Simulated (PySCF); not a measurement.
## C5H10ClOSi: EPR calculation

System: C5H10ClOSi, multiplicity 2.
Method: UKS B3LYP, pcH-1 on C Cl H O Si, non-relativistic, mean-field spin-orbit, GIAO (PySCF 2.14.0).

It belongs to a series of runs on one base structure; here: H removed from Si.

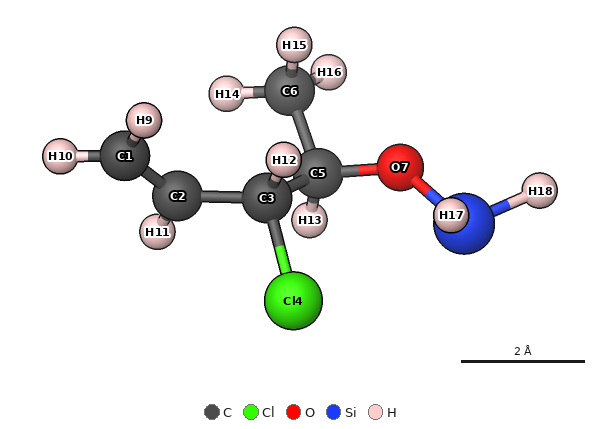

Figure 1. The input geometry (ball-and-stick view, seen at a tilt; atoms are numbered from 1 in the order of the input).

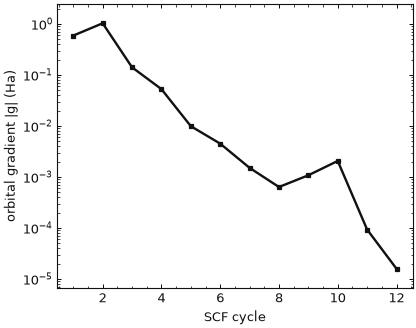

Figure 2. Convergence of the self-consistent field: orbital gradient |g| against the SCF cycle. All cycles printed in the log are drawn one after another.

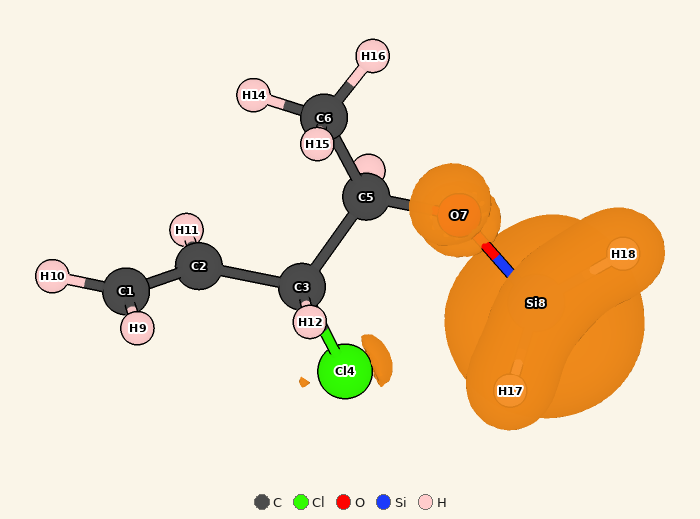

Figure 3. Isosurface of the spin density at +0.015 e/Å³ (orange), seen at a tilt. The unpaired spin (1 electron) lies mostly on Si8 (about 0.7) and O7 (about 0.1), in electrons by Hirshfeld's partition.

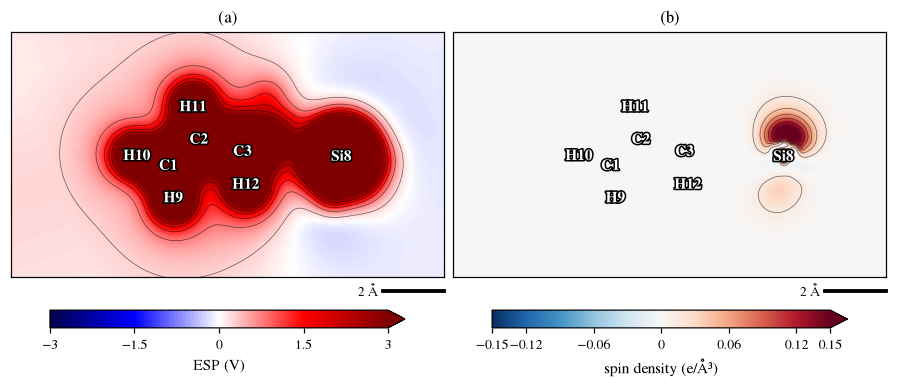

Figure 4. (a) molecular electrostatic potential; (b) spin density (α minus β) on the plane of atoms C2, C1 and H10. The section cuts through C, Si and H sites. The unpaired spin (1 electron) lies mostly on Si8 (about 0.7) and O7 (about 0.1), in electrons by Hirshfeld's partition. The potential has no marked negative region in this plane.

These pictures come from the run below.

### Input file
```
{"job": {"kind": "epr", "basis": "pcH-1"}, "charge": 0, "multiplicity": 2}
C      2.752626    -0.434251    -0.340357
C      1.535122    -0.945426    -0.346879
C      0.310004    -0.165264    -0.673059
Cl    -0.350232    -0.811483    -2.213415
C     -0.779578    -0.275349     0.401751
C     -0.201741     0.091825     1.769864
O     -1.849753     0.562010     0.149428
Si    -2.709270     0.939420    -1.192548
H      2.932672     0.605409    -0.558616
H      3.617593    -1.032879    -0.113219
H      1.368480    -1.993261    -0.137829
H      0.538498     0.887691    -0.854955
H     -1.136967    -1.318348     0.424768
H      0.579644    -0.604882     2.058699
H      0.209543     1.097892     1.736859
H     -0.998880     0.067987     2.508201
H     -1.960033     1.813828    -2.089966
H     -3.866490     1.521398    -0.540384
```

The first line tells a small driver script what to run in PySCF; the rest is the geometry in Å.

Launched with:
```bash
OMP_NUM_THREADS=1 python <driver script> task.json out
```

### Output
```
UKS, coarse grid
  cycle   1  E = -1021.32690447  |g| = 5.91e-01
  cycle   2  E = -1021.04840566  |g| = 1.03e+00
  cycle   3  E = -1021.44474512  |g| = 1.41e-01
  cycle   4  E = -1021.45195853  |g| = 5.27e-02
  cycle   5  E = -1021.45316545  |g| = 9.90e-03
  cycle   6  E = -1021.45320420  |g| = 4.50e-03
  cycle   7  E = -1021.45321320  |g| = 1.51e-03
  cycle   8  E = -1021.45321450  |g| = 6.36e-04
UKS, final grid
  cycle   1  E = -1021.45314545  |g| = 1.08e-03
  cycle   2  E = -1021.45314391  |g| = 2.06e-03
  cycle   3  E = -1021.45314601  |g| = 9.32e-05
  cycle   4  E = -1021.45314602  |g| = 1.59e-05
E = -1021.45314602 Eh   <S^2> = 0.7512 (exact 0.7500)
g shifts (ppm)      1          2          3
  rmc          -158       -158       -158
  gc             18         54         65
  oz_so        -604       -119       1761
  total        -744       -223       1668
hyperfine (MHz)  atom isotope    a_iso     a_fc   dipolar eigenvalues
    0   13C       0.12       0.12     -0.22      0.06      0.17
    1   13C       1.48       1.48     -0.29     -0.17      0.46
    2   13C      -0.65      -0.66     -0.45     -0.40      0.86
    3  35Cl      18.30      18.33     -4.38     -4.34      8.72
    4   13C      -0.99      -0.99     -1.22     -0.39      1.60
    5   13C       4.44       4.44     -0.52     -0.47      0.99
    6   17O      -9.08      -8.99    -33.99     16.54     17.45
    7  29Si    -564.03    -565.06   -157.95     78.76     79.19
    8    1H      -0.10      -0.10     -0.38     -0.33      0.70
    9    1H      -0.08      -0.08     -0.30     -0.25      0.55
   10    1H       0.06       0.06     -0.61     -0.56      1.17
   11    1H      -0.06      -0.06     -1.54     -1.32      2.86
   12    1H       7.85       7.85     -2.41     -1.84      4.24
   13    1H       0.59       0.59     -0.75     -0.63      1.38
   14    1H      -0.19      -0.19     -1.16     -0.93      2.09
   15    1H      -0.29      -0.29     -1.14     -1.03      2.17
   16    1H      86.12      86.11     -8.52     -0.00      8.52
   17    1H      93.65      93.64     -8.45      0.30      8.15
```

### Key numbers

| quantity | value |
| --- | --- |
| outcome | converged |
| total energy | −1021.453146 hartree |
| ⟨S²⟩ | 0.751 |
| isotropic g | 2.0026 |
| hardware | 1 CPU thread, shared host |
| wall time | 2 min |
| peak memory | 1.1 GiB |

Hardware used: one thread of Arm Neoverse V2. The machine was shared with other jobs.
